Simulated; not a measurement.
# Electron bands of 1T-ZnCl₂ bilayer in an electric field

1T-ZnCl₂ bilayer, a = 3.558 Å in the plane. Calculated with the PBE functional (a plane-wave cutoff of 420 eV and 18 × 18 × 1 k-points). The field stands at right angles to the layer. Each panel has its zero at its own valence-band top.

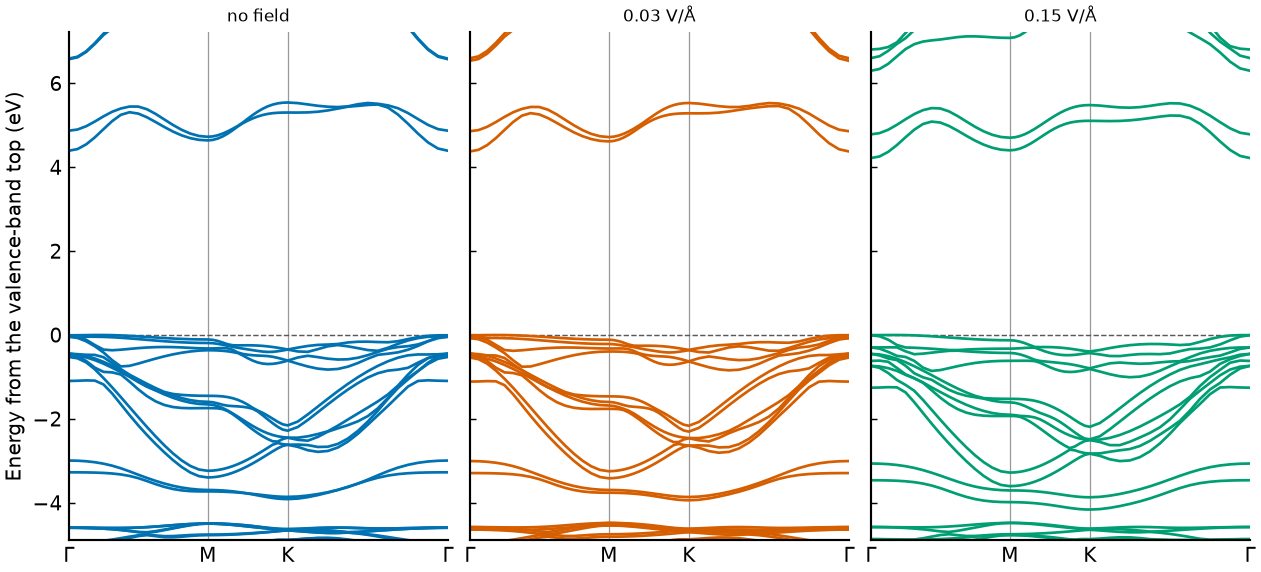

| field | gap on the path (eV) | smallest vertical gap (eV) | valence top | conduction bottom |
| --- | --- | --- | --- | --- |
| no field | 4.39 | 4.40 | between Γ and M (about 19 % of the way from Γ) | Γ |
| 0.03 V/Å | 4.38 | 4.38 | between Γ and M (about 19 % of the way from Γ) | Γ |
| 0.15 V/Å | 4.22 | 4.22 | between Γ and M (about 19 % of the way from Γ) | Γ |

The gap on this path is largest with no field, 4.39 eV, and smallest with 0.15 V/Å, 4.22 eV. PBE as a rule gives too small a gap, so the measured one is probably larger.

What the underlying runs cost (PBE-D4, ZnCl2, 6 atoms, k-mesh 18×18×1, cutoff 420 eV), all on 4 threads of Arm Neoverse V2, shared host:

| run | runs | wall time |
| --- | --- | --- |
| SCF, bands and DOS | 1 | 26 s |
| SCF and bands | 2 | 17 s each |
